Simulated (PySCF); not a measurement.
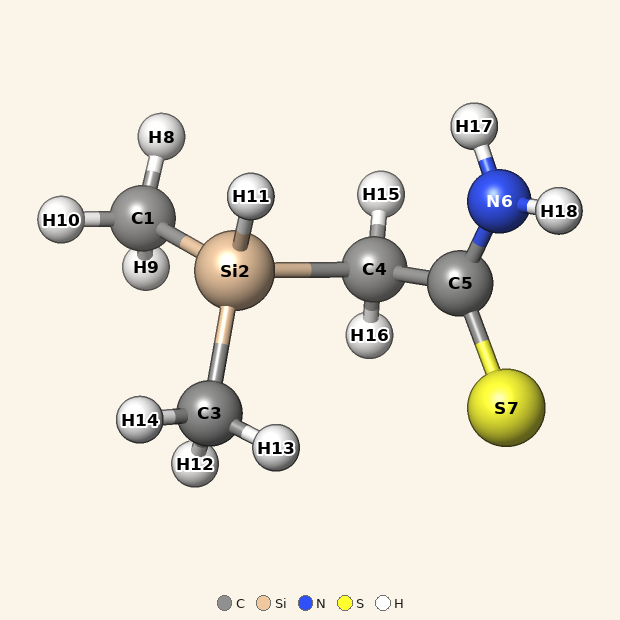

Charge +1, doublet. The geometry was computed by an optimisation with GFN2-xTB. No frequency run is at hand to confirm it as a minimum. Level of theory: UKS B3LYP, pcH-1 on C H N S Si, non-relativistic (PySCF 2.14.0). The run warned: orbitally degenerate or nearly so: second-order g, spin-orbit hyperfine and D do not apply. Fermi-contact and spin-dipolar terms alone, no spin-orbit part.

Question. Which nucleus has the largest dipolar (anisotropic) hyperfine coupling?

Answer. 33S at S7: principal values −93.8, −87.2, 181.0 MHz.

List the isotropic and dipolar parts for the nuclei with the largest dipolar parts, one of each equivalent set.

```tsv
atom	isotope	a_iso (MHz)	dipolar part (MHz)
S7	33S	20.7	−93.8, −87.2, 181.0
C4	13C	15.3	−6.5, −6.2, 12.6
H18	1H	−1.0	−4.7, −2.9, 7.5
H16	1H	15.8	−6.9, −0.5, 7.4
C5	13C	−16.0	−5.4, 1.1, 4.3
H15	1H	16.5	−3.9, −1.2, 5.0
H13	1H	3.5	−2.6, −1.9, 4.5
H17	1H	7.1	−2.3, −1.0, 3.3
```

The geometry is semi-empirical. Around Si such bond lengths and angles can be off by a tenth of an ångström or more and by several degrees, and values that hang on the shape move with them.

The PySCF run behind this (18 atoms in its input) took 2.1 min on one thread of Intel Xeon at 2.7 GHz, with a peak memory of 0.98 GiB. The host was shared with other jobs, which can slow a run.
